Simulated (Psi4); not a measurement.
# BH$_{3}$O$_{2}$: excited-state calculation

System: BH$_{3}$O$_{2}$.
Method: TDDFT (BHLYP)/cc-pVTZ, RKS (Psi4 1.11).

The geometry comes from this level: PBE0-D4/def2-TZVP.

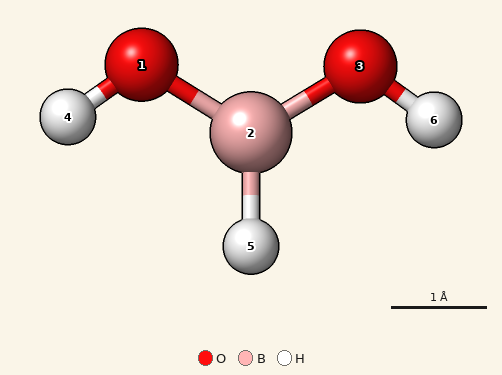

Figure 1. The structure (ball-and-stick view, seen on its broad side; atoms are numbered from 1 in the order of the input).

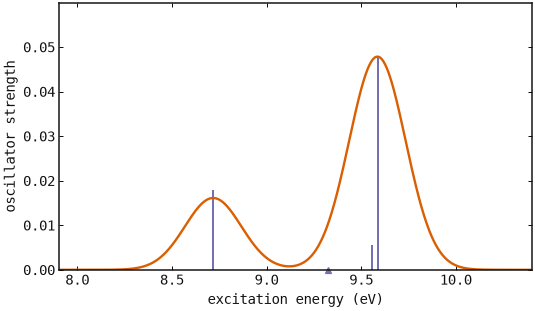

Figure 2. Computed excitations as sticks (degenerate states added up, dark ones marked on the axis), with a Gaussian envelope of 0.35 eV full width at half maximum, scaled to the tallest. Of the 4 states the lowest lies at 8.72 eV (f = 0.018); the strongest line is at 9.59 eV, or 129 nm (f = 0.048).

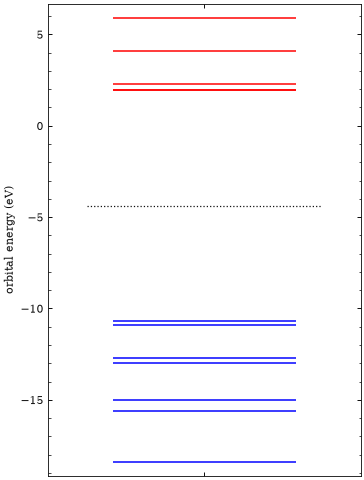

Figure 3. Orbital energies near the frontier; the dotted line parts filled from empty levels, and levels within 0.02 eV of each other stand side by side. Highest filled −10.71 eV, lowest empty 1.96 eV, 12.67 eV apart.

These pictures come from the run below.

Input file (calc.in)
```python
memory 1.6 GB

molecule molecule1 {
  0 1
  O     -1.176200    -0.524500    -0.251800
  B      0.049500     0.028100    -0.072900
  O      0.580600    -0.053800     1.172500
  H     -1.494700    -0.433500    -1.150600
  H      0.637800     0.565600    -0.976100
  H      1.445200     0.354100     1.232800
  symmetry c1
}

set basis cc-pVTZ
set puream true
set scf_type df
set dft_radial_points 99
set dft_spherical_points 590
set df_basis_scf def2-universal-jkfit
set save_jk true

from psi4.driver.procrouting.response.scf_response import tdscf_excitations
E, wfn = energy('bhhlyp', return_wfn=True)
states = tdscf_excitations(wfn, states=4, tda=False)
print_variables()
```

Run as:
```bash
psi4 -n 1 calc.in calc.out
```

The program's output
```
Psi4 1.11 release

   => Loading Basis Set <=

    Name: CC-PVTZ
    Role: ORBITAL
    Keyword: BASIS

         ---------------------------------------------------------
                                   SCF
                              RKS Reference
                        1 Threads,   1525 MiB Core
         ---------------------------------------------------------

  ==> Geometry <==

    Molecular point group: c1
    Full point group: C1

    Geometry (in Angstrom), charge = 0, multiplicity = 1:

       Center              X                  Y                   Z               Mass
    ------------   -----------------  -----------------  -----------------  -----------------
         O           -0.993926393156    -0.340883878075    -0.534770583790    15.994914619570
         B            0.231773606844     0.211716121925    -0.355870583790    11.009305360000
         O            0.762873606844     0.129816121925     0.889529416210    15.994914619570
         H           -1.312426393156    -0.249883878075    -1.433570583790     1.007825032230
         H            0.820073606844     0.749216121925    -1.259070583790     1.007825032230
         H            1.627473606844     0.537716121925     0.949829416210     1.007825032230

  Running in c1 symmetry.

  Rotational constants: A =      2.30304  B =      0.33575  C =      0.29303 [cm^-1]
  Rotational constants: A =  69043.34606  B =  10065.47797  C =   8784.78839 [MHz]
  Nuclear repulsion =   66.705244531398947

  Charge       = 0
  Multiplicity = 1
  Electrons    = 24
  Nalpha       = 12
  Nbeta        = 12

  ==> Algorithm <==

  SCF Algorithm Type is DF.
  DIIS enabled.
  MOM disabled.
  Fractional occupation disabled.
  Guess Type is SAD.
  Energy threshold   = 1.00e-06
  Density threshold  = 1.00e-06
  Integral threshold = 1.00e-12

  ==> Primary Basis <==

  Basis Set: CC-PVTZ
    Blend: CC-PVTZ
    Number of shells: 48
    Number of basis functions: 132
    Number of Cartesian functions: 150
    Spherical Harmonics?: true
    Max angular momentum: 3

  ==> DFT Potential <==

   => LibXC <=

    Version 7.1.2

   => Composite Functional: BHANDHLYP <=

    BHandHLYP Hyb-GGA Exchange-Correlation Functional

    Defined through Gaussian implementation.

    Deriv               =              1
    GGA                 =           TRUE
    Meta                =          FALSE

    Exchange Hybrid     =           TRUE
    MP2 Hybrid          =          FALSE

   => Exchange Functionals <=

    0.5000         Becke 88

   => Exact (HF) Exchange <=

    0.5000               HF

   => Correlation Functionals <=

    1.0000   Lee, Yang & Parr

   => LibXC Density Thresholds  <==

    XC_HYB_GGA_XC_BHANDHLYP:  1.00E-15

   => Molecular Quadrature <=

    Radial Scheme          =       TREUTLER
    Pruning Scheme         =           NONE
    Nuclear Scheme         =       TREUTLER

    Blocking Scheme        =         OCTREE
    BS radius alpha        =              1
    Pruning alpha          =              1
    Radial Points          =             99
    Spherical Points       =            590
    Total Points           =         336488
    Total Blocks           =           2461
    Max Points             =            256
    Max Functions          =            132
    Weights Tolerance      =       1.00E-15

   => Loading Basis Set <=

    Name: DEF2-UNIVERSAL-JKFIT
    Role: JKFIT
    Keyword: DF_BASIS_SCF

  ==> Integral Setup <==

  DFHelper Memory: AOs need 0.041 GiB; user supplied 0.066 GiB.
  SCF_SUBTYPE=INCORE selected. In-core MEM_DF algorithm will be used.
  Using in-core AOs.

  ==> MemDFJK: Density-Fitted J/K Matrices <==

    J tasked:                   Yes
    K tasked:                   Yes
    wK tasked:                   No
    Memory [MiB]:                67
    Algorithm:                 Core
    Schwarz Cutoff:           1E-12
    Mask sparsity (%):       0.4362
    Fitting Condition:        1E-10

   => Auxiliary Basis Set <=

  Basis Set: DEF2-UNIVERSAL-JKFIT
    Blend: DEF2-UNIVERSAL-JKFIT
    Number of shells: 93
    Number of basis functions: 283
    Number of Cartesian functions: 335
    Spherical Harmonics?: true
    Max angular momentum: 4

  Cached 100.0% of DFT collocation blocks in 1.051 [GiB].

  Minimum eigenvalue in the overlap matrix is 1.0519332572E-03.
  Reciprocal condition number of the overlap matrix is 1.7980072599E-04.
    Using symmetric orthogonalization.

  ==> Pre-Iterations <==

  SCF Guess: Superposition of Atomic Densities via on-the-fly atomic UHF (no occupation information).

   -------------------------
    Irrep   Nso     Nmo
   -------------------------
     A        132     132
   -------------------------
    Total     132     132
   -------------------------

  ==> Iterations <==

                           Total Energy        Delta E     RMS |[F,P]|

   @DF-RKS iter SAD:  -176.37269446757156   -1.76373e+02   0.00000e+00
   @DF-RKS iter   1:  -176.97708966078409   -6.04395e-01   5.91836e-03 ADIIS/DIIS
   @DF-RKS iter   2:  -176.91625233047978    6.08373e-02   6.80239e-03 ADIIS/DIIS
   @DF-RKS iter   3:  -177.18914190055807   -2.72890e-01   3.12116e-04 ADIIS/DIIS
   @DF-RKS iter   4:  -177.18983742945790   -6.95529e-04   9.88923e-05 DIIS
   @DF-RKS iter   5:  -177.18991393879466   -7.65093e-05   1.35754e-05 DIIS
   @DF-RKS iter   6:  -177.18991563572101   -1.69693e-06   1.99514e-06 DIIS
   @DF-RKS iter   7:  -177.18991567777181   -4.20508e-08   4.45825e-07 DIIS
  Energy and wave function converged.

  ==> Post-Iterations <==

   Electrons on quadrature grid:
      Ntotal   =   24.0000004047 ; deviation = 4.047e-07

    Orbital Energies [Eh]
    ---------------------

    Doubly Occupied:

       1A    -19.692198     2A    -19.692185     3A     -7.118548
       4A     -1.178781     5A     -1.149359     6A     -0.675657
       7A     -0.572890     8A     -0.551468     9A     -0.477530
      10A     -0.467921    11A     -0.400745    12A     -0.393408

    Virtual:

      13A      0.071976    14A      0.072847    15A      0.084231
      16A      0.149957    17A      0.216052    18A      0.216325
      19A      0.227481    20A      0.237242    21A      0.405137
      22A      0.420519    23A      0.447816    24A      0.451222
      25A      0.475225    26A      0.526157    27A      0.565085
      28A      0.576800    29A      0.669570    30A      0.691172
      31A      0.718859    32A      0.732974    33A      0.733005
      34A      0.846827    35A      0.855744    36A      0.858624
      37A      0.925249    38A      0.939522    39A      0.973300
      40A      1.116641    41A      1.182699    42A      1.193254
      43A      1.209197    44A      1.335199    45A      1.366513
      46A      1.376476    47A      1.398177    48A      1.405544
      49A      1.573225    50A      1.649245    51A      1.685735
      52A      1.691107    53A      1.708453    54A      1.790991
      55A      1.838091    56A      1.905607    57A      1.910787
      58A      1.991991    59A      2.035012    60A      2.104765
      61A      2.124959    62A      2.164303    63A      2.245484
      64A      2.360080    65A      2.379892    66A      2.493278
      67A      2.560422    68A      2.580115    69A      2.583091
      70A      2.600218    71A      2.658520    72A      2.814244
      73A      3.020619    74A      3.055065    75A      3.272494
      76A      3.358511    77A      3.380780    78A      3.412634
      79A      3.499744    80A      3.520430    81A      3.692862
      82A      3.738082    83A      3.793325    84A      3.862095
      85A      3.934958    86A      3.945599    87A      3.950099
      88A      3.985167    89A      3.990644    90A      4.090400
      91A      4.235591    92A      4.248985    93A      4.303319
      94A      4.343486    95A      4.385838    96A      4.486350
      97A      4.542195    98A      4.552584    99A      4.621585
     100A      4.810368   101A      4.838564   102A      5.017703
     103A      5.201722   104A      5.207696   105A      5.399108
     106A      5.488163   107A      5.658224   108A      5.738717
     109A      5.751204   110A      5.822121   111A      5.910156
     112A      5.911905   113A      6.163636   114A      6.591725
     115A      6.657467   116A      6.729846   117A      6.756630
     118A      6.785819   119A      6.828871   120A      6.868121
     121A      6.925881   122A      6.934886   123A      6.962098
     124A      6.968603   125A      7.007466   126A      7.279472
     127A      7.296418   128A      7.588263   129A      7.635103
     130A      9.211079   131A     11.746897   132A     12.223597

    Final Occupation by Irrep:
              A
    DOCC [    12 ]
    NA   [    12 ]
    NB   [    12 ]

  @DF-RKS Final Energy:  -177.18991567777181

   => Energetics <=

    Nuclear Repulsion Energy =             66.7052445313989466
    One-Electron Energy =                -374.6839316001116345
    Two-Electron Energy =                 142.4118130570675476
    DFT Exchange-Correlation Energy =     -11.6230416661266567
    Empirical Dispersion Energy =           0.0000000000000000
    VV10 Nonlocal Energy =                  0.0000000000000000
    Total Energy =                       -177.1899156777718076

Computation Completed

Properties will be evaluated at   0.000000,   0.000000,   0.000000 [a0]

Properties computed using the SCF density matrix

 Multipole Moments:

 ------------------------------------------------------------------------------------
     Multipole            Electronic (a.u.)      Nuclear  (a.u.)        Total (a.u.)
 ------------------------------------------------------------------------------------

 L = 1.  Multiply by 2.5417464519 to convert [e a0] to [Debye]
 Dipole X            :         -0.3926560            0.8419988            0.4493428
 Dipole Y            :         -0.3587891            0.7692828            0.4104937
 Dipole Z            :          0.6027059           -1.2927503           -0.6900444
 Magnitude           :                                                    0.9200953

 ------------------------------------------------------------------------------------

	total time  =         11 seconds =       0.18 minutes

******************************************************************************************
**********                               WARNING                                **********
**********       The names of excited state variables changed between 1.5       **********
**********     and 1.6. For a quick solution, remove the symmetry specifier     **********
**********   from the variable name. For full details, see 'Notes on Psivars'   **********
**********                        in the documentation.                         **********
******************************************************************************************

         ---------------------------------------------------------
                         TDSCF excitation energies
         ---------------------------------------------------------

  ==> Options <==

     Residual threshold  : 1.0000e-04
     Initial guess       : denominators
     Reference           : RHF
     Solver type         : RPA (Hamiltonian)

  ==> Requested Excitations <==

      4 singlet states with A symmetry

  ==> Seeking the lowest 4 singlet states with A symmetry

                        Generalized Hamiltonian Solver

  ==> Options <==

    Max number of iterations        = 60
    Eigenvector tolerance           = 1.0000e-04
    Max number of expansion vectors = 800

  => Iterations <=
                              Max[D[value]]     Max[|R|]   # vectors
  HamiltonianSolver iter   1:   3.59436e-01  1.59236e-01     16
  HamiltonianSolver iter   2:   9.49349e-03  5.67954e-02     24
  HamiltonianSolver iter   3:   4.98923e-04  1.43049e-02     32
  HamiltonianSolver iter   4:   2.77037e-05  4.66635e-03     40
  HamiltonianSolver iter   5:   1.45322e-06  1.27529e-03     48
  HamiltonianSolver iter   6:   1.30450e-07  3.39743e-04     56
  HamiltonianSolver iter   7:   7.21949e-09  9.37701e-05     64      Converged

******************************************************************************************
**********                               WARNING                                **********
**********  Length-gauge rotatory strengths are **NOT** gauge-origin invariant  **********
******************************************************************************************

                                    Excitation Energy         Total Energy        Oscillator Strength             Rotatory Strength
     #   Sym: GS->ES (Trans)        au              eV              au          au (length)    au (velocity)    au (length)    au (velocity)
    ---- -------------------- --------------- --------------- --------------- --------------- --------------- --------------- ---------------
     1        A->A (1 A)       0.32037         8.71770        -176.86955       0.0179          0.0183          0.0000          0.0000
     2        A->A (1 A)       0.34270         9.32538        -176.84721       0.0000          0.0000         -0.0000         -0.0000
     3        A->A (1 A)       0.35126         9.55824        -176.83866       0.0055          0.0108          0.0000          0.0000
     4        A->A (1 A)       0.35237         9.58861        -176.83754       0.0478          0.0828          0.0003          0.0004

Contributing excitations and de-excitations
Only contributions with abs(coeff) > 1.00e-01 will be printed:

Excited State    1 (1 A):   0.32037 au   142.22 nm f = 0.0179
  Sums of squares: Xssq =  1.001491e+00; Yssq =  1.491240e-03; Xssq - Yssq =  1.000000e+00
     12a  ->  14a    -0.981762 (96.386%)
     12a  ->  20a    -0.167877 ( 2.818%)

Excited State    2 (1 A):   0.34270 au   132.95 nm f = 0.0000
  Sums of squares: Xssq =  1.000459e+00; Yssq =  4.586432e-04; Xssq - Yssq =  1.000000e+00
     10a  ->  15a    -0.339827 (11.548%)
     11a  ->  13a    -0.931276 (86.727%)

Excited State    3 (1 A):   0.35126 au   129.71 nm f = 0.0055
  Sums of squares: Xssq =  1.000574e+00; Yssq =  5.738904e-04; Xssq - Yssq =  1.000000e+00
      9a  ->  15a     0.250826 ( 6.291%)
     12a  ->  13a     0.956789 (91.545%)

Excited State    4 (1 A):   0.35237 au   129.30 nm f = 0.0478
  Sums of squares: Xssq =  1.000801e+00; Yssq =  8.008015e-04; Xssq - Yssq =  1.000000e+00
     10a  ->  13a     0.415912 (17.298%)
     11a  ->  15a     0.899206 (80.857%)

******************************************************************************************
**********                               WARNING                                **********
**********       The names of excited state variables changed between 1.5       **********
**********     and 1.6. For a quick solution, remove the symmetry specifier     **********
**********   from the variable name. For full details, see 'Notes on Psivars'   **********
**********                        in the documentation.                         **********
******************************************************************************************

  Variable Map:
  ----------------------------------------------------------------------------
  "CURRENT ENERGY"              =>    -177.189915677772
  "CURRENT REFERENCE ENERGY"    =>    -177.189915677772
  "DD SOLVATION ENERGY"         =>       0.000000000000
  "DFT FUNCTIONAL TOTAL ENERGY" =>    -177.189915677772
  "DFT TOTAL ENERGY"            =>    -177.189915677772
  "DFT VV10 ENERGY"             =>       0.000000000000
  "DFT XC ENERGY"               =>     -11.623041666127
  "GRID ELECTRONS ALPHA"        =>      12.000000202366
  "GRID ELECTRONS BETA"         =>      12.000000202366
  "GRID ELECTRONS TOTAL"        =>      24.000000404731
  "NUCLEAR REPULSION ENERGY"    =>      66.705244531399
  "ONE-ELECTRON ENERGY"         =>    -374.683931600112
  "PCM POLARIZATION ENERGY"     =>       0.000000000000
  "PE ENERGY"                   =>       0.000000000000
  "SCF ITERATION ENERGY"        =>    -177.189915677772
  "SCF ITERATIONS"              =>       7.000000000000
  "SCF TOTAL ENERGY"            =>    -177.189915677772
  "TWO-ELECTRON ENERGY"         =>     142.411813057068
  "XC GRID RADIAL POINTS"       =>      99.000000000000
  "XC GRID SPHERICAL POINTS"    =>     590.000000000000
  "XC GRID TOTAL POINTS"        =>  336488.000000000000

  Array Variable Map:
  ----------------------------------------------------------------------------
  "CURRENT DIPOLE"              =>       0.449342757923 ... -0.690044447162 1 by 3
  "SCF DIPOLE"                  =>       0.449342757923 ... -0.690044447162 1 by 3
  "SCF TOTAL ENERGIES"          =>    -176.372694467572 ... -177.189915677772 1 by 8

    Psi4 run time: 0:01:28.48
```

Summary

- outcome: converged
- total energy: −177.189916 hartree
- basis functions: 132
- HOMO: −10.71 eV
- LUMO: 1.96 eV
- dipole moment: 2.34 D
- lowest excitation: 8.72 eV
- hardware: 1 thread of AMD EPYC (Zen 3), 24 GiB of memory available, shared host
- wall time: 91 s
- peak memory: 1.4 GiB
